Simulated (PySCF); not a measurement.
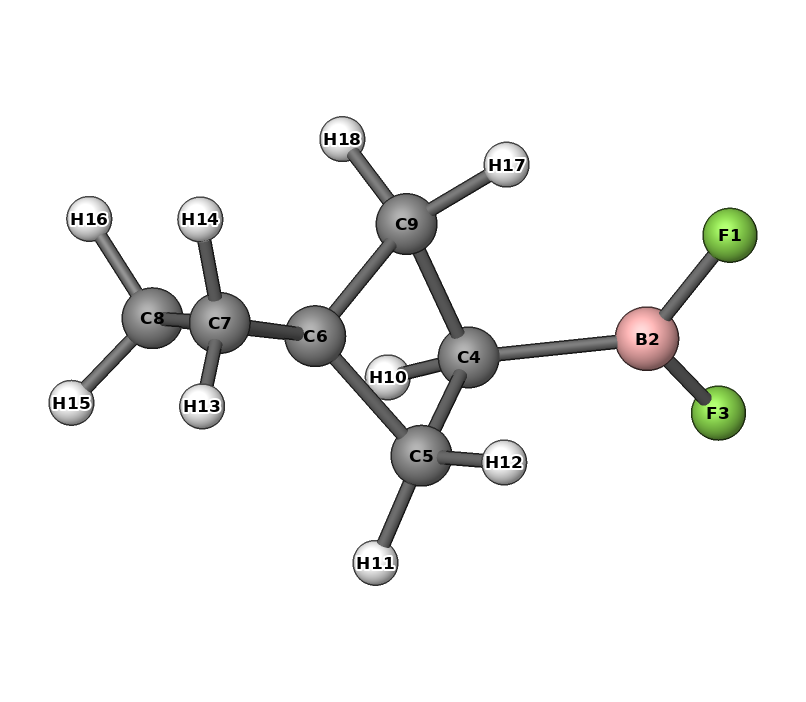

The questions are on isotropic NMR shieldings of the H atoms. Geometry: a frame of a GFN2-xTB molecular-dynamics simulation, not a minimum. Level of theory: GIAO PBE0/pcSseg-1 NMR shielding, non-relativistic, gas phase (PySCF 2.14.0).

> Which H atom is the most shielded (lowest chemical shift)?

H13 (30.65 ppm).

> Which H atom is the least shielded (highest chemical shift)?

H17 (26.78 ppm).

> How wide is the range of H shifts?

3.87 ppm.

Give the isotropic NMR shieldings of the H atoms atom by atom.

```tsv
atom	σ (ppm)
H10	28.01
H11	27.76
H12	28.18
H13	30.65
H14	30.02
H15	30.19
H16	30.60
H17	26.78
H18	27.39
```

Timing: the PBE0/pcSseg-1 NMR shielding run behind this (18 atoms in its input) needed 81 s on one thread (processor not recorded).
